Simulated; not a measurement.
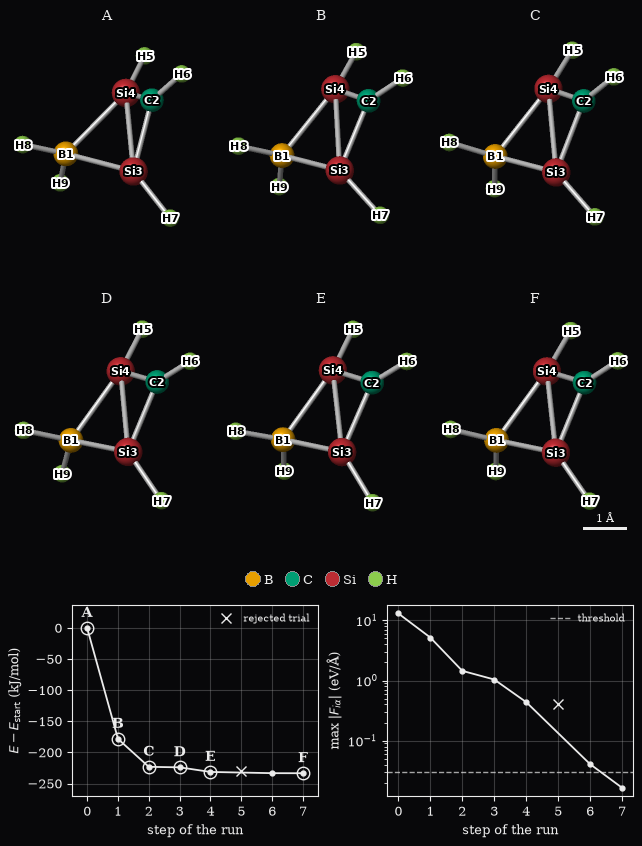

Frames of a relaxation of CH5BSi2, marked on the history of the run. Style: ball-and-stick. Shown from a free direction.



Theory: RKS PBE-D4/def2-SVP.

Input file:
```yaml
crystal:
  periodic: [false, false, false]
  atoms:
    - {symbol: B, position_ang: [1.272025, -0.656543, -0.122866]}
    - {symbol: C, position_ang: [-1.147027, 0.651788, 0.587895]}
    - {symbol: Si, position_ang: [0.017031, 1.180414, -0.604021]}
    - {symbol: Si, position_ang: [-0.660654, -0.758963, 0.510363]}
    - {symbol: H, position_ang: [-1.442731, -1.932640, 0.675405]}
    - {symbol: H, position_ang: [-2.068384, 1.055016, 0.989066]}
    - {symbol: H, position_ang: [-0.251802, 2.156419, -1.707888]}
    - {symbol: H, position_ang: [2.074665, -0.447051, 0.673615]}
    - {symbol: H, position_ang: [1.719447, -1.303757, -0.961571]}
basis:
  gaussian: {orbitals: def2-SVP}
hamiltonian: {xc: pbe, dispersion: d4}
relax: {f_tol: 0.03, max_steps: 250}
```

Run as
```bash
dft run in.yaml --threads 2 --pin off --events-out ev --progress --plain --max-ram 4352MiB
```

Q: Describe the path.

A: The largest moves after the best rigid fit, 0.24 Å, are those of H5 and H6. By element the largest moves are H 0.24 Å, Si 0.23 Å, C 0.13 Å, B 0.12 Å. Some distances before and after: C2–Si4 1.494 → 1.796 Å, B1–Si3 2.276 → 2.027 Å, Si4–H5 1.420 → 1.517 Å, Si3–Si4 2.337 → 2.426 Å. Among the angles between lasting bonds that change: B1–Si4–H5 126.9° → 138.2°, B1–Si3–C2 88.8° → 99.2°, B1–Si4–Si3 62.3° → 53.2°. The energy falls by 233.3 kJ/mol in 6 accepted moves (7 points after the start). Largest force component: 13 eV/Å at the start, 0.017 eV/Å at the end. The line search rejected the trial step at point 5 of the run, counted from 0. From step 0 to 1: H6 moves most (0.19 Å), energy −178.2 kJ/mol. From step 1 to 2: H6 moves most (0.15 Å), energy −44.8 kJ/mol. From step 2 to 3: H atoms move most (0.14 Å), energy −0.81 kJ/mol. From step 3 to 4: H9 moves most (0.20 Å), energy −7.40 kJ/mol. From step 4 to 7: H atoms move most (0.09 Å), energy −2.06 kJ/mol.

```csv
step,"E − E(0), kJ/mol","largest force component, eV/Å",note
0,0.00,13.0066,
1,-178.19,5.1804,
2,-223.03,1.4482,
3,-223.84,1.0391,
4,-231.24,0.4379,
5,-229.85,0.4088,rejected
6,-233.20,0.0408,
7,-233.30,0.0165,
```

The run behind this (9 atoms in its input) took 35 s on 2 threads of AMD EPYC 7571. The host was shared with other jobs. The program was a development build.
